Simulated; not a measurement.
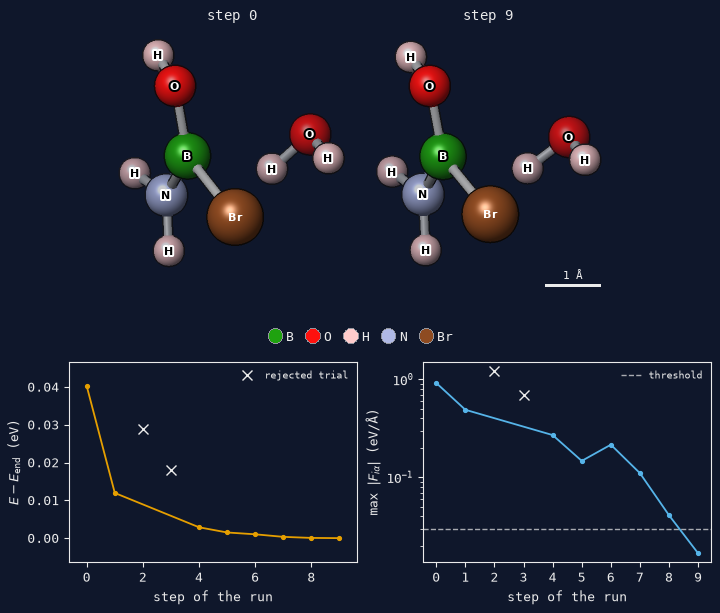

First and last geometry of a relaxation of BNH₅O₂Br, with the history of the run. The picture is a ball-and-stick view, seen at a tilt.

The run was meant to prepare an end point of a later path (reaction) calculation, from a guessed geometry; whether the relaxed structure still is that end point isn't judged here.

All numbers below come from an electronic-structure code, RKS LDA/def2-SVP. Set-up: no spin polarisation; force threshold 0.03 eV/Å; at most 50 steps.

Q: Did the run converge, and what did it change?

A: It converged. The atom that moves furthest after the best rigid fit is an O atom (0.078 Å). Largest moves by element: O 0.078 Å, H 0.068 Å, Br 0.055 Å, B 0.038 Å, N 0.021 Å. Among the contacts that change: B–Br 2.009 → 1.938 Å, H–O 0.992 → 0.979 Å. Over 7 accepted moves (9 points after the start) the energy falls by 0.040 eV. The largest force component goes from 0.92 to 0.017 eV/Å. The line search rejected the trial steps at points 2, 3 of the run, counted from 0.

```tsv
step	E − E(0), eV	largest force component, eV/Å	note
0	0.0000	0.9217	
1	-0.0283	0.4903	
2	-0.0115	1.2244	rejected
3	-0.0221	0.6946	rejected
4	-0.0374	0.2704	
5	-0.0387	0.1473	
6	-0.0392	0.2156	
7	-0.0399	0.1103	
8	-0.0402	0.0409	
9	-0.0402	0.0167
```

The LDA/def2-SVP relaxation behind this (10 atoms in its input) needed 15 s on 4 threads of Intel Xeon Platinum 8175M (Skylake/Cascade Lake), with a peak memory of 0.18 GiB. Launch command: `dft run input.yaml --threads 4 --pin off --max-ram 5120MiB --backend cpu --events-out ev --progress --plain --runs-dir out`. The host was shared, so the time is rough. The program was a development build.
